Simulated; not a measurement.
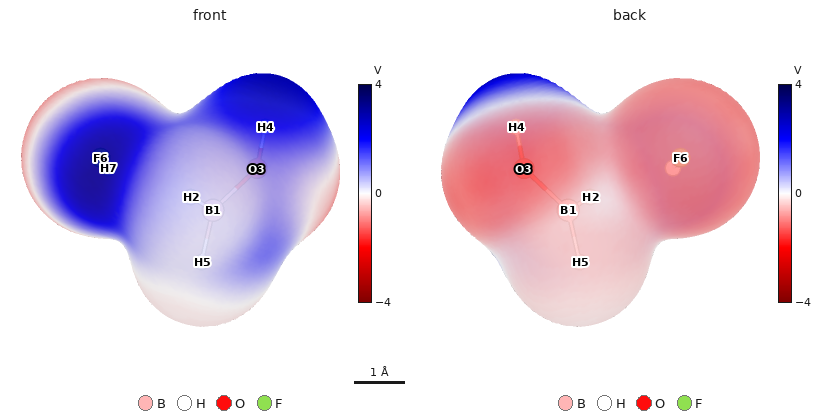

The picture shows: BH₃O···HF. The electrostatic potential painted on the density surface at 0.002 e/bohr³, seen from the front and from behind; the colour scale runs from red (negative) to blue (positive).

Not at a stationary point (largest force 0.6 eV/Å).

Computed with RKS BLYP-D4/def2-mTZVP.

Input

```
crystal:
  periodic: [false, false, false]
  atoms:
    - { symbol: B, position_ang: [0.0, 0.0, 0.0] }
    - { symbol: H, position_ang: [0.0, 0.0, 1.54] }
    - { symbol: O, position_ang: [1.2211, 0.0, -0.705] }
    - { symbol: H, position_ang: [1.5209, -0.9519, -0.8599] }
    - { symbol: H, position_ang: [-1.0305, 0.0, -0.595] }
    - { symbol: F, position_ang: [0.0726, 1.5356, 0.5108] }
    - { symbol: H, position_ang: [0.041, 0.8666, 1.4996] }
basis:
  gaussian: { orbitals: def2-mTZVP }
hamiltonian:
  xc: blyp
  dispersion: d4
relax:
  f_tol: 0.15
  max_steps: 25
  restrain:
    - { distance: [0, 5], at: 2.52, k: 30.0 }
    - { distance: [6, 1], at: 1.86, k: 30.0 }
    - { distance: [0, 1], at: 1.19, k: 30.0 }
    - { distance: [6, 5], at: 0.92, k: 30.0 }
output:
  orbitals: {}
```

Command:

```sh
dft run input.yaml --threads 1 --pin off --max-ram 2048MiB --backend cpu --events-out ev --progress --plain --runs-dir out
```

The fields are those of the run's last geometry, not of the input's.

Where is the surface potential most negative and most positive?

Answer. The most negative region (about −1.2 V) lies over O3, the most positive (about +3.0 V) over H7. O3 is a likely acceptor of a hydrogen bond.

The BLYP-D4/def2-mTZVP relaxation behind this (7 atoms in its input) took 17 s on one thread of Arm Neoverse V2, with a peak memory of 0.13 GiB. The host was shared, and the program was a development build.
